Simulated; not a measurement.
# CH4ClGa: molecular dynamics, part 2 of 2

The plan is to follow the molecule's vibrations and see whether its bonds hold. The start is relaxed first. Runs: 150 steps of 0.25 fs under a Langevin thermostat at 300 K; 150 steps of 0.5 fs at constant energy, with velocities drawn for 100 K.

RKS PBE-D4/def2-SVP. The steps go on from the part before.

## Step 6: Snapshots as a file

Extended XYZ, with forces in eV/Å:

```xyz
7
time_fs=4.8 T=244 dE=0.0313
Ga    0.035    0.004   -0.082    0.103    0.262   -0.195
Cl   -0.083    0.007    2.089   -0.006   -0.055    0.142
H     1.527    0.150   -0.607   -0.225   -0.103    0.013
C    -1.724   -0.017   -0.966    0.004    0.117    0.001
H    -2.270   -0.936   -0.695   -0.146   -0.119    0.172
H    -2.322    0.860   -0.653   -0.023    0.002    0.334
H    -1.700    0.042   -2.059    0.292   -0.104   -0.467
7
time_fs=9.5 T=251 dE=0.0690
Ga    0.040    0.006   -0.082    0.125    0.317   -0.074
Cl   -0.109    0.003    2.090    0.052   -0.073    0.141
H     1.534    0.275   -0.597   -0.401   -0.187    0.045
C    -1.733   -0.053   -0.939   -0.028   -0.738   -1.371
H    -2.324   -0.983   -0.704    0.346    0.513    0.107
H    -2.313    0.831   -0.649   -0.224    0.273    0.391
H    -1.671    0.000   -2.072    0.129   -0.104    0.761
7
time_fs=14.0 T=153 dE=0.0777
Ga    0.043    0.010   -0.082    0.086    0.332    0.070
Cl   -0.133   -0.004    2.091    0.086   -0.075    0.168
H     1.532    0.363   -0.573   -0.447   -0.232    0.026
C    -1.739   -0.091   -0.930    0.411    0.879    0.321
H    -2.312   -0.969   -0.659   -0.278   -0.784    0.291
H    -2.323    0.794   -0.559    0.314   -0.261   -0.282
H    -1.609   -0.061   -2.012   -0.173    0.141   -0.595
7
time_fs=18.8 T=174 dE=0.1438
Ga    0.051    0.016   -0.083   -0.924    0.187    0.520
Cl   -0.152   -0.008    2.099    0.132   -0.074    0.024
H     1.457    0.367   -0.571    0.590   -0.016   -0.259
C    -1.736   -0.104   -0.921    1.240   -1.642   -0.909
H    -2.262   -1.026   -0.554    0.336    0.225   -0.455
H    -2.313    0.709   -0.538   -0.720    1.339    0.205
H    -1.562   -0.085   -2.044   -0.654   -0.020    0.875
7
time_fs=23.5 T=126 dE=0.0987
Ga    0.053    0.026   -0.086   -0.560    0.322    0.490
Cl   -0.158   -0.019    2.099    0.148   -0.063   -0.055
H     1.475    0.352   -0.592    0.403   -0.052   -0.149
C    -1.721   -0.125   -0.925   -0.057    0.591    0.932
H    -2.130   -1.085   -0.544   -0.163    0.108   -0.311
H    -2.370    0.733   -0.523    0.641   -0.866   -0.569
H    -1.577   -0.099   -2.011   -0.412   -0.041   -0.337
7
time_fs=28.0 T=250 dE=0.0608
Ga    0.049    0.031   -0.089    0.256    0.362    0.292
Cl   -0.158   -0.032    2.102    0.159   -0.033   -0.181
H     1.511    0.338   -0.633   -0.184   -0.141    0.110
C    -1.708   -0.146   -0.916    0.212   -0.184    0.014
H    -2.085   -1.135   -0.578   -0.357    0.288    0.087
H    -2.333    0.715   -0.604   -0.157   -0.273    0.224
H    -1.664   -0.150   -2.007    0.072   -0.019   -0.546
7
time_fs=32.8 T=251 dE=0.0917
Ga    0.051    0.038   -0.088    0.651    0.244    0.126
Cl   -0.147   -0.037    2.108    0.105   -0.005   -0.292
H     1.535    0.309   -0.631   -0.342   -0.103    0.187
C    -1.684   -0.179   -0.934    0.127    0.846   -1.445
H    -2.052   -1.121   -0.549   -0.709   -0.616    0.378
H    -2.292    0.694   -0.610   -0.174   -0.303    0.217
H    -1.743   -0.193   -2.068    0.341   -0.064    0.829
7
time_fs=37.5 T=249 dE=0.1215
Ga    0.061    0.046   -0.086    0.092    0.082    0.284
Cl   -0.137   -0.049    2.119    0.094    0.019   -0.440
H     1.515    0.314   -0.620    0.029   -0.021    0.062
C    -1.663   -0.202   -0.962   -1.103   -1.122    1.956
H    -2.107   -1.166   -0.455    0.570    1.337   -0.933
H    -2.332    0.622   -0.612    0.125   -0.102   -0.012
H    -1.744   -0.253   -2.037    0.191   -0.193   -0.917
```

Reading of run 1. Against a set 300 K the second half averages 194 K with a spread of 43 K; 16 meV/atom has gone into potential energy, and a thermostat that acts over some 20 fs has not made it up in 38 fs. The bonding pattern survives the run.

## Step 7: Run 2

150 steps of 0.5 fs at constant energy, with velocities drawn for 100 K, from the relaxed start.

File input.yaml:

```yaml
crystal:
  periodic: [false, false, false]
  atoms:
    - { symbol: Ga, position_ang: [0.026743, 0.00114, -0.083477] }
    - { symbol: Cl, position_ang: [-0.063521, 0.001835, 2.097695] }
    - { symbol: H, position_ang: [1.493995, -0.00456, -0.65117] }
    - { symbol: C, position_ang: [-1.717724, 0.002501, -0.987369] }
    - { symbol: H, position_ang: [-2.269748, -0.919915, -0.714628] }
    - { symbol: H, position_ang: [-2.315686, 0.866312, -0.633405] }
    - { symbol: H, position_ang: [-1.61576, 0.052686, -2.088345] }
basis:
  gaussian: { orbitals: def2-SVP }
hamiltonian:
  xc: pbe
  dispersion: d4
md:
  timestep: 0.5
  n_steps: 150
  ensemble: nve
  temperature: 100.0
  initial_velocities: maxwell_boltzmann
  seed: 252009
```

Launch:

```
$ dft run input.yaml --threads 1 --pin off --max-ram 2048MiB --backend cpu --events-out ev --progress --plain --runs-dir out
```

Log (excerpt; [...] marks lines left out):

```text
Warning: RAYON_NUM_THREADS=1 ignored (pool sized by the plan → 1); use --threads N
[...]
Functional definition: PBE
[...]
940 factors; their error is unknown
[...]
mean field -65978.13993763 eV, -2424.6519211185 hartree, gradient 1.8e-5 eV, S^2 0.000000; 0 other end points of the search recorded, 0 dependent functions left out
[...]
reference -65978.13997347 eV, -2424.6519224355 hartree; 29, 29 occupied and 55, 55 virtual orbitals, 940 factors
md step     0: t =     0.00 fs  T =   100.0 K  F+E_penalty+E_count = -65978.26571812 eV  E_kin = 0.064630 eV  conserved = -65978.20108812 eV  (26 SCF iters)
[...]
md step    19: t =     9.50 fs  T =    63.3 K  F+E_penalty+E_count = -65978.24189207 eV  E_kin = 0.040925 eV  conserved = -65978.20096701 eV  (27 SCF iters)
[...]
md step    38: t =    19.00 fs  T =    46.9 K  F+E_penalty+E_count = -65978.23124148 eV  E_kin = 0.030328 eV  conserved = -65978.20091300 eV  (29 SCF iters)
[...]
md step    57: t =    28.50 fs  T =    52.3 K  F+E_penalty+E_count = -65978.23476202 eV  E_kin = 0.033816 eV  conserved = -65978.20094642 eV  (28 SCF iters)
[...]
md step    74: t =    37.00 fs  T =    45.4 K  F+E_penalty+E_count = -65978.23025952 eV  E_kin = 0.029336 eV  conserved = -65978.20092373 eV  (28 SCF iters)
md step    75: t =    37.50 fs  T =    44.0 K  F+E_penalty+E_count = -65978.22935604 eV  E_kin = 0.028433 eV  conserved = -65978.20092329 eV  (28 SCF iters)
```

## Step 8: More of the same log: dynamics from the start

The log, continued (excerpt; [...] marks lines left out):

```text
md step    76: t =    38.00 fs  T =    43.3 K  F+E_penalty+E_count = -65978.22891781 eV  E_kin = 0.027994 eV  conserved = -65978.20092335 eV  (28 SCF iters)
[...]
md step    94: t =    47.00 fs  T =    38.5 K  F+E_penalty+E_count = -65978.22574441 eV  E_kin = 0.024880 eV  conserved = -65978.20086394 eV  (21 SCF iters)
[...]
md step   112: t =    56.00 fs  T =    36.3 K  F+E_penalty+E_count = -65978.22438628 eV  E_kin = 0.023476 eV  conserved = -65978.20091053 eV  (28 SCF iters)
[...]
md step   130: t =    65.00 fs  T =    20.1 K  F+E_penalty+E_count = -65978.21383860 eV  E_kin = 0.012967 eV  conserved = -65978.20087114 eV  (22 SCF iters)
[...]
md step   148: t =    74.00 fs  T =    33.9 K  F+E_penalty+E_count = -65978.22277948 eV  E_kin = 0.021901 eV  conserved = -65978.20087807 eV  (22 SCF iters)
[...]
md step   149: t =    74.50 fs  T =    33.6 K  F+E_penalty+E_count = -65978.22260907 eV  E_kin = 0.021730 eV  conserved = -65978.20087921 eV  (21 SCF iters)
[...]
md step   150: t =    75.00 fs  T =    35.1 K  F+E_penalty+E_count = -65978.22358863 eV  E_kin = 0.022694 eV  conserved = -65978.20089433 eV  (26 SCF iters)
Total energy: -65978.22362421 eV, -2424.6549965434 hartree
Atom 0 at    -0.000095    -0.005955    -0.063660 Å, force    -0.611229    -0.093286    -0.109545 eV/Å
Atom 1 at    -0.019670     0.015400     2.102278 Å, force    -0.084900     0.049687     0.209241 eV/Å
Atom 2 at     1.417603    -0.170888    -0.637995 Å, force     0.521880    -0.003068    -0.212818 eV/Å
Atom 3 at    -1.703064     0.019896    -1.080563 Å, force     0.287893    -0.025109     0.022633 eV/Å
Atom 4 at    -2.029287    -1.045259    -1.178345 Å, force    -0.039645     0.272632     0.052915 eV/Å
Atom 5 at    -2.501456     0.623956    -0.588558 Å, force     0.203576    -0.192807    -0.223209 eV/Å
Atom 6 at    -1.454525     0.393174    -2.104041 Å, force    -0.277575    -0.008049     0.260783 eV/Å
Dipole moment:    -0.150463     0.010322    -0.449433 e Å
```

Run time: 2.5 min. Hardware: 1 thread of Intel Xeon 6975P-C (Granite Rapids), shared host; peak memory 0.14 GiB.

## Step 9: Frames and traces

One step in 11; energies are changes from step 0:

| time (fs) | T (K) | potential energy change (meV/atom) | total energy change (meV/atom) |
| --- | --- | --- | --- |
| 0.0 | 100 | 0.0 | 0.00 |
| 5.5 | 58 | 3.9 | 0.02 |
| 11.0 | 60 | 3.7 | 0.02 |
| 16.5 | 68 | 3.0 | 0.01 |
| 22.0 | 42 | 5.4 | 0.02 |
| 27.5 | 64 | 3.4 | 0.01 |
| 33.0 | 55 | 4.2 | 0.01 |
| 38.5 | 43 | 5.3 | 0.02 |
| 44.0 | 69 | 2.9 | 0.01 |
| 49.5 | 45 | 5.1 | 0.02 |
| 55.0 | 39 | 5.7 | 0.02 |
| 60.5 | 57 | 4.0 | 0.01 |
| 66.0 | 27 | 6.8 | 0.02 |
| 71.5 | 53 | 4.4 | 0.01 |
| 75.0 | 35 | 6.0 | 0.03 |

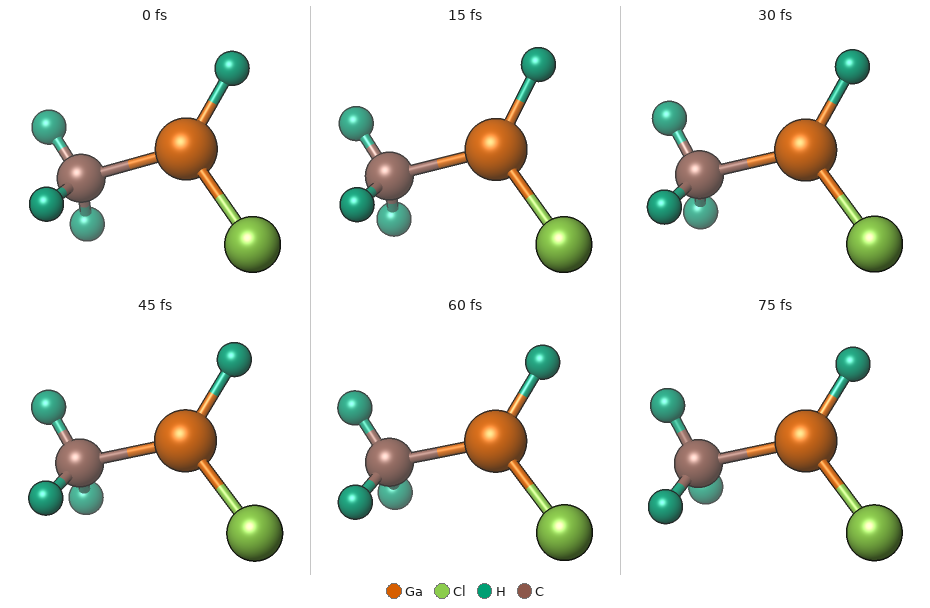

Six frames of the run, seen from a chosen angle. Sticks join atoms within a bonding distance in each frame.

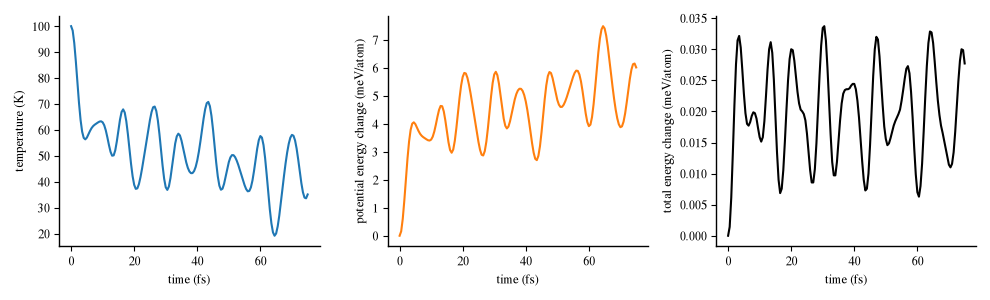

Traces against time; each panel has its own scale.

## Step 10: Frames from the trajectory

Extended XYZ, with forces in eV/Å:

```xyz
7
time_fs=9.5 T=63 dE=0.0238
Ga    0.021   -0.002   -0.082    0.144    0.064   -0.139
Cl   -0.053    0.005    2.111   -0.007   -0.021   -0.231
H     1.490    0.059   -0.702   -0.223   -0.043    0.170
C    -1.712    0.005   -1.021   -0.450    0.013   -0.171
H    -2.298   -0.919   -0.816    0.177    0.012    0.099
H    -2.337    0.841   -0.624    0.181   -0.092   -0.101
H    -1.649    0.098   -2.134    0.179    0.068    0.373
7
time_fs=19.0 T=47 dE=0.0345
Ga    0.016   -0.005   -0.081   -0.502    0.125    0.152
Cl   -0.042    0.007    2.120   -0.033   -0.042   -0.295
H     1.445    0.088   -0.671    0.379   -0.037   -0.086
C    -1.721    0.004   -1.049    0.349    0.333    0.087
H    -2.245   -0.956   -0.853   -0.052    0.148   -0.184
H    -2.322    0.848   -0.630    0.022   -0.276   -0.102
H    -1.546    0.189   -2.141   -0.164   -0.251    0.429
7
time_fs=28.0 T=58 dE=0.0270
Ga    0.007   -0.005   -0.080    0.404    0.121    0.101
Cl   -0.033    0.009    2.122   -0.068   -0.033   -0.266
H     1.516    0.078   -0.640   -0.443   -0.077    0.121
C    -1.708    0.010   -1.054    0.187   -0.069   -0.174
H    -2.237   -0.959   -0.969    0.014   -0.036    0.121
H    -2.367    0.803   -0.646    0.032   -0.014   -0.082
H    -1.496    0.179   -2.134   -0.126    0.108    0.180
7
time_fs=37.5 T=44 dE=0.0364
Ga    0.001   -0.005   -0.076   -0.336    0.065    0.446
Cl   -0.024    0.010    2.117   -0.122   -0.019   -0.138
H     1.446    0.017   -0.586    0.553   -0.025   -0.274
C    -1.685    0.010   -1.060   -0.184    0.017   -0.188
H    -2.203   -0.964   -1.016    0.023   -0.216    0.083
H    -2.403    0.759   -0.689   -0.045    0.186    0.251
H    -1.502    0.238   -2.124    0.111   -0.007   -0.179
7
time_fs=47.0 T=38 dE=0.0400
Ga   -0.006   -0.004   -0.069    0.895   -0.044   -0.249
Cl   -0.019    0.010    2.109   -0.120    0.011    0.034
H     1.515   -0.071   -0.643   -0.565    0.033    0.191
C    -1.682    0.012   -1.081    0.247   -0.071    0.476
H    -2.106   -1.005   -1.010   -0.171   -0.103   -0.093
H    -2.378    0.731   -0.630   -0.273    0.136    0.068
H    -1.475    0.275   -2.123   -0.013    0.038   -0.428
7
time_fs=56.0 T=36 dE=0.0413
Ga   -0.006   -0.003   -0.063   -0.319   -0.081   -0.150
Cl   -0.017    0.011    2.103   -0.125    0.041    0.181
H     1.405   -0.139   -0.646    0.648   -0.011   -0.203
C    -1.677    0.017   -1.089   -0.109   -0.321    0.468
H    -2.083   -1.021   -1.066   -0.006    0.110    0.028
H    -2.416    0.680   -0.603   -0.106    0.058   -0.145
H    -1.504    0.279   -2.143    0.017    0.203   -0.179
7
time_fs=65.5 T=23 dE=0.0501
Ga   -0.005   -0.004   -0.060    0.605   -0.189   -0.597
Cl   -0.017    0.013    2.099   -0.087    0.047    0.237
H     1.482   -0.190   -0.687   -0.509    0.123    0.246
C    -1.679    0.016   -1.084   -0.647    0.019   -0.094
H    -2.085   -1.028   -1.120    0.192    0.216   -0.010
H    -2.498    0.645   -0.663    0.261   -0.091    0.164
H    -1.534    0.360   -2.130    0.184   -0.126    0.054
7
time_fs=75.0 T=35 dE=0.0421
Ga    0.000   -0.006   -0.064   -0.611   -0.093   -0.110
Cl   -0.020    0.015    2.102   -0.085    0.050    0.209
H     1.418   -0.171   -0.638    0.522   -0.003   -0.213
C    -1.703    0.020   -1.081    0.288   -0.025    0.023
H    -2.029   -1.045   -1.178   -0.040    0.273    0.053
H    -2.502    0.624   -0.589    0.204   -0.193   -0.223
H    -1.454    0.393   -2.104   -0.278   -0.008    0.261
```

Reading of run 2. The temperature starts at 100 K and averages 46 K in the second half, where it ranges from 19 to 71 K; a mean near half the start is what vibrations about a minimum give, since they share energy equally between motion and strain. The total energy strays from its start by at most 0.03 meV/atom, 0.7 % of the mean kinetic energy, which is good for a step of 0.5 fs. The bonds all hold.

## Step 11: Outcome

The summary covers parts 1 to 2.

| quantity | value |
| --- | --- |
| relaxation of the start | 5 moves, 0.080 eV lower |
| run 1: length | 150 steps of 0.25 fs |
| run 1: temperature, first and last step | 257 and 249 K |
| run 1: temperature, second half | mean 194 K, from 97 to 284 K |
| run 1: potential energy, second half | +16 meV/atom from this run's first step |
| run 1: bonds formed or broken | 0 |
| run 2: length | 150 steps of 0.5 fs |
| run 2: temperature, first and last step | 100 and 35 K |
| run 2: temperature, second half | mean 46 K, from 19 to 71 K |
| run 2: potential energy, second half | +5 meV/atom from this run's first step |
| run 2: largest change of the total energy | 0.03 meV/atom |
| run 2: bonds formed or broken | 0 |

What this shows: Mean temperatures of the second halves: 194 K, 46 K. No bond formed or broke in any run. A run of 75 fs with 7 atoms shows the motion but fixes no equilibrium value. The nuclei move classically, without zero-point motion, which matters most for hydrogen.
